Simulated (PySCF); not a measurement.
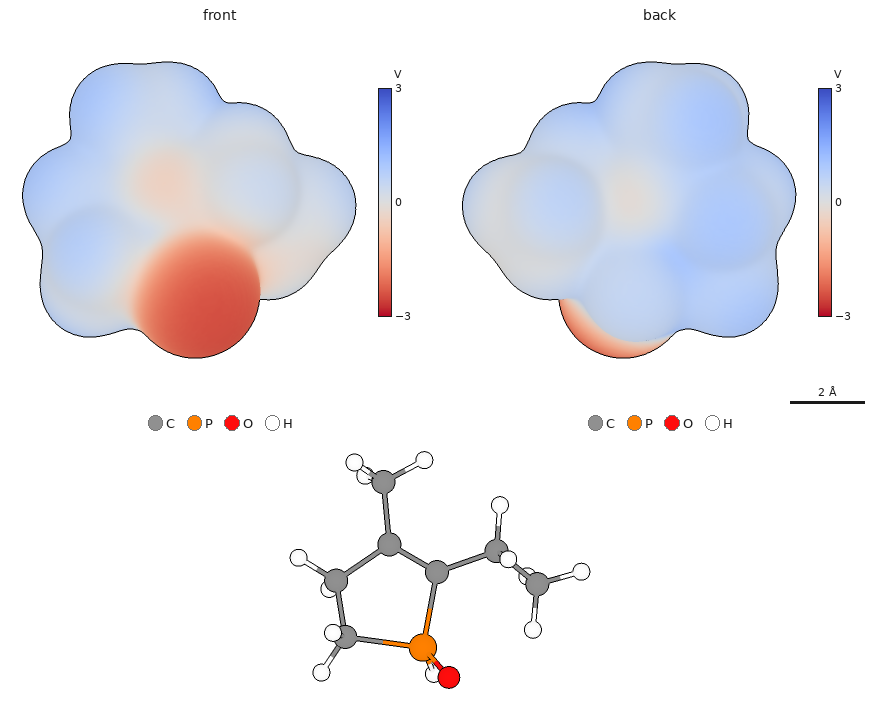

The picture shows: C₇H₁₃OP. The electrostatic potential painted on the density surface at 0.002 e/bohr³, seen from the front and from behind; the colour scale runs from red (negative) to blue (positive). The bare structure is drawn below in the same view.

Geometry: GFN2-xTB.

Computed with PBE0/pcSseg-1, SCF density, gas phase, non-relativistic in PySCF.

```xyz
22

C     2.5936   -0.7694    0.2582
C     1.6614    0.3255    0.7692
C     0.2727    0.0513    0.3012
C    -0.5747    0.7969   -0.4103
C    -0.3316    2.1701   -0.9414
C    -1.9114    0.1665   -0.7309
C    -2.1523   -0.9872    0.2419
P    -0.4724   -1.5443    0.7217
O    -0.2842   -2.0937    2.0662
H     3.6014   -0.6311    0.6430
H     2.6316   -0.7642   -0.8297
H     2.2243   -1.7399    0.5923
H     2.0093    1.3085    0.4467
H     1.6617    0.3031    1.8633
H    -0.4969    2.1867   -2.0183
H    -1.0300    2.8746   -0.4896
H     0.6800    2.5072   -0.7373
H    -2.7106    0.9096   -0.6786
H    -1.8813   -0.2074   -1.7587
H    -2.7721   -1.7803   -0.1757
H    -2.6261   -0.6330    1.1626
H    -0.1027   -2.4302   -0.2964
```

### Describe the electrostatic potential map.

The most negative region (about −2.4 V, or −55 kcal/mol for a unit charge) lies over O9, the most positive (about +1.0 V, or +23 kcal/mol for a unit charge) over the C, H and P atoms. O9 is a likely acceptor of a hydrogen bond.

### What dipole moment does the calculation give?

Its dipole moment is 4.68 D.

Time and hardware: the PBE0/pcSseg-1 NMR shielding run behind this (22 atoms in its input) took 59 s of wall time on one thread of Arm Neoverse V1, with a peak memory of 1.1 GiB. The host was shared, so the time is rough.
